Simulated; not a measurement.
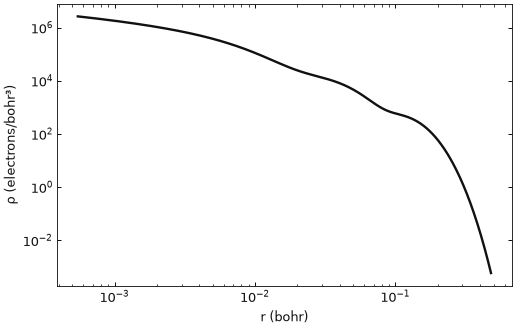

System: the U⁷³⁺ ion, configuration [Ar] 3d1 (3d3/2: 1). The calculation used the in-house radial solver at this level: Dirac Kohn-Sham, PBEsol, spin-unpolarised, spherical densities, finite nucleus.

The plot shows the electron density ρ(r) on a logarithmic scale.

What does the plot show?

The density falls from 2.7×10⁶ electrons/bohr³ at the inner end (r = 0.00055 bohr) to 0.001 at r = 0.468 bohr, a common measure of the size of an atom or ion. The steps in the slope mark the shells; the radial density has its minima at 0.018 and 0.089 bohr.

Time and hardware: the run behind this took 0.04 s (wall time) on one thread (processor not recorded).
